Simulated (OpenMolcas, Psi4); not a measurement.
A ladder of methods for TaF5 (tantalum pentafluoride)

The species is TaF5 (6 atoms), meant as a singlet with charge 0. As SMILES, `F[Ta](F)(F)(F)F`. Geometry: relaxed at PBE0-D4/def2-TZVP.

```xyz
6

F    -1.0302   -1.2898    0.8906
Ta    0.0001   -0.0001    0.0000
F     1.5422   -0.8618    0.5357
F    -0.8062   -0.4581   -1.5962
F     1.0301    1.2900   -0.8904
F    -0.7360    1.3197    1.0602
```

Quantity: the energy change with the Ta2–F4 bond stretched from 1.846 to 3.323 Å, in eV. The values are calculated.

```csv
level,kind,program,value (eV)
HF/def2-SVP (core potential) (restricted),Hartree–Fock,Psi4,6.89
BLYP/def2-SVP (core potential) (restricted),GGA,Psi4,5.16
TPSS/def2-SVP (core potential) (restricted),meta-GGA,OpenMolcas,5.40
M06-2X/def2-SVP (core potential) (restricted),hybrid meta-GGA,OpenMolcas,6.33
wB97X-V/def2-SVP (core potential) (restricted),range-separated hybrid,Psi4,6.29
"DSD-PBEP86/def2-SVP (core potential, density fitting for correlation) (restricted)",double hybrid,Psi4,5.93
MP3/def2-SVP (core potential) (restricted),perturbation theory,Psi4,6.65
"OMP2/def2-SVP (core potential, density fitting for correlation) (restricted)",perturbation theory,Psi4,5.57
```

The first shape isn't each level's own minimum. The values span 5.16 to 6.89 eV.

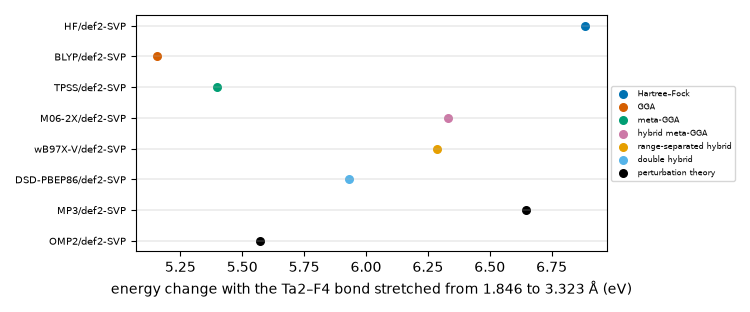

The values of the table, level by level.

Wall-clock times with 6 atoms in the input: Psi4 (12 runs), 8.4 s to 2.2 min each. They ran on one thread of various Arm Neoverse and Intel Xeon processors. The hosts were shared, so the times are rough.
